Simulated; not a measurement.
# The potential across Al(511)

A slab of Al(511) between vacuum on both sides (PBE, 22 × 8 k-points in the plane). The curve is the electrostatic potential energy of an electron, averaged over planes parallel to the surface; zero is the Fermi level.

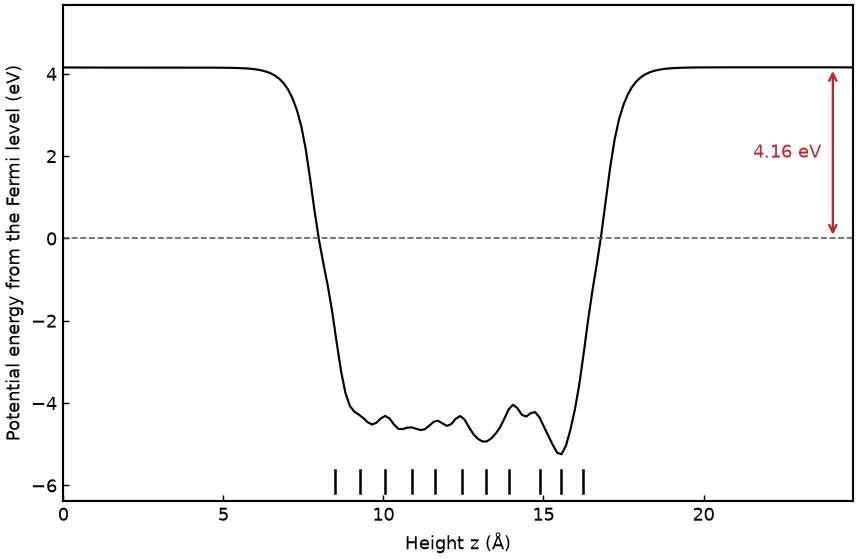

Away from the slab the potential is flat, and its height above the Fermi level is the work function: 4.16 eV on the upper face and 4.15 eV on the lower one. The ticks at the foot mark the 11 atomic layers, 7.7 Å from the first to the last. Near the lower face the layers keep the bulk's spacing, near the upper one they are relaxed. Near the atoms the curve depends on how their cores are smoothed; only its flat parts count here.

Unless a measurement is named, the values are calculated.

The run (SCF and DOS, PBE, Al, 11 atoms, k-mesh 22×8×1, cutoff 420 eV) took 48 s on 2 threads of AMD EPYC 9R45 (Zen 5), shared host.
